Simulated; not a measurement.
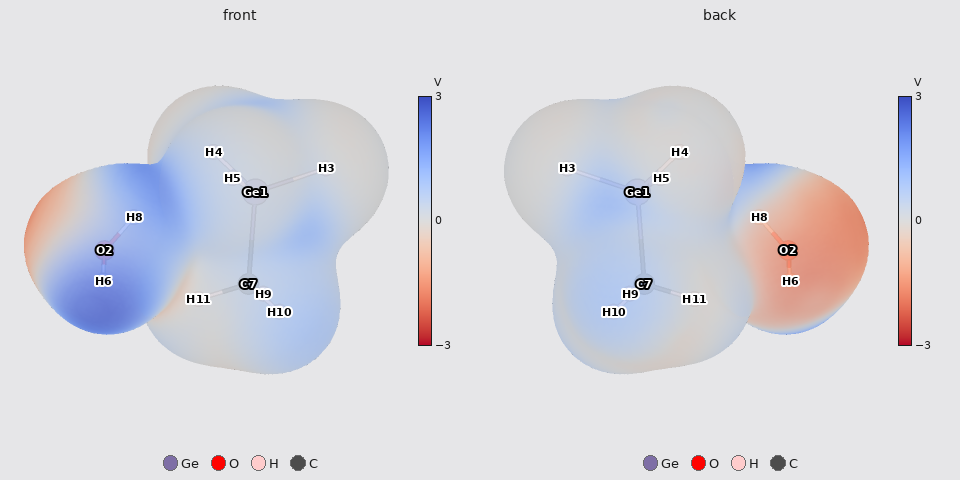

CH6Ge···H2O. The electrostatic potential painted on the density surface at 0.002 e/bohr³, seen from the front and from behind; the colour scale runs from red (negative) to blue (positive).

The product side of a reaction path; geometry: PBE0-D4/def2-TZVP.

All numbers below come from an electronic-structure code, RKS PBE0-D4/def2-TZVPP.

Input

```
crystal:
  periodic: [false, false, false]
  atoms:
    - {symbol: Ge, position_ang: [-1.045442, 0.722348, -0.416882]}
    - {symbol: O, position_ang: [1.413275, -0.283621, 2.068856]}
    - {symbol: H, position_ang: [-1.722538, 1.507253, -1.555200]}
    - {symbol: H, position_ang: [-2.111562, 0.337981, 0.622594]}
    - {symbol: H, position_ang: [-0.043224, 1.681414, 0.267571]}
    - {symbol: H, position_ang: [2.360083, -0.237994, 1.917871]}
    - {symbol: C, position_ang: [-0.116352, -0.852836, -1.088614]}
    - {symbol: H, position_ang: [1.080008, 0.584140, 1.824046]}
    - {symbol: H, position_ang: [-0.826033, -1.545489, -1.542335]}
    - {symbol: H, position_ang: [0.621657, -0.566995, -1.839097]}
    - {symbol: H, position_ang: [0.390028, -1.346300, -0.258709]}
basis:
  gaussian: {orbitals: def2-TZVPP}
hamiltonian: {xc: pbe0, dispersion: d4}
output: {orbitals: {seedname: orbitals}}
```

Command:

```sh
dft run in.yaml --threads 4 --pin off --events-out ev --progress --plain --max-ram 9574MiB
```

**Which sites attract a positive test charge, and which a negative one?**

A positive charge is drawn to the negative regions and a negative charge to the positive ones. The most negative region (about −1.6 V, or −37 kcal/mol for a unit charge) lies over O2, the most positive (about +2.3 V, or +53 kcal/mol for a unit charge) over H6. O2 is a likely acceptor of a hydrogen bond.

Run time: the PBE0-D4/def2-TZVPP run behind this (11 atoms in its input) took 1.5 s (wall time) on 4 threads of Arm Neoverse V2. The host was shared with other jobs. The program was a development build.
